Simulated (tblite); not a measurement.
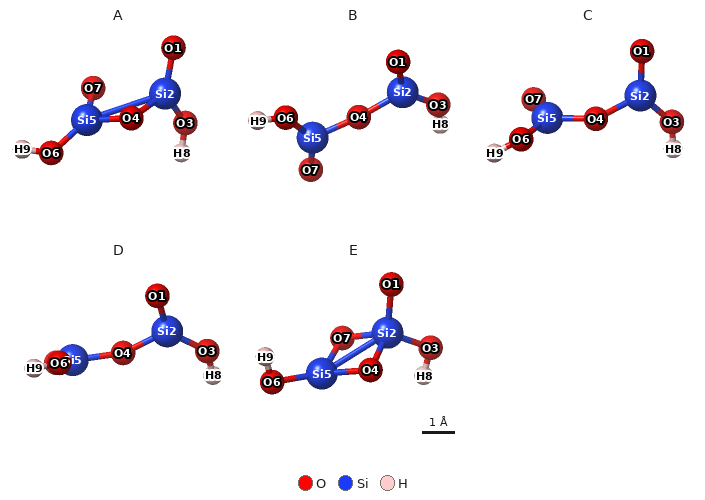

5 geometries from one relaxation of Si2H2O5 (charge +1, multiplicity 2), in shuffled order. A ball-and-stick model, seen at a tilt.

These are results of GFN2-xTB geometry optimisation, gas phase (tblite 0.8.0), not measurements. 

### Order the frames from highest to lowest energy.

E, A, C, D, B. They are steps 0, 47, 68, 97, 151, at +340.9 kJ/mol, +104.1 kJ/mol, +27.5 kJ/mol, +8.31 kJ/mol relative to the last. After 151 geometry steps the energy has fallen by 340.9 kJ/mol. O7 moves most after the best rigid fit: 2.36 Å. By element the largest moves are O 2.36 Å, H 0.76 Å, Si 0.59 Å. Near-neighbour distances that change, for instance: Si2–O7 1.695 → 4.069 Å, Si2–Si5 2.474 → 3.224 Å, Si5–O7 1.736 → 1.521 Å, O1–Si2 1.710 → 1.518 Å. Bonds break: Si2–O7 (1.70 → 4.07 Å). Bond angles that change, for instance: Si2–O4–Si5 91.7° → 171.3°, Si5–O6–H9 105.0° → 135.9°, Si2–O3–H8 105.2° → 134.1°.

The GFN2-xTB geometry optimisation behind this (9 atoms in its input) needed 0.99 s on one thread of Arm Neoverse V1, with a peak memory of 0.18 GiB. The host was shared with other jobs.
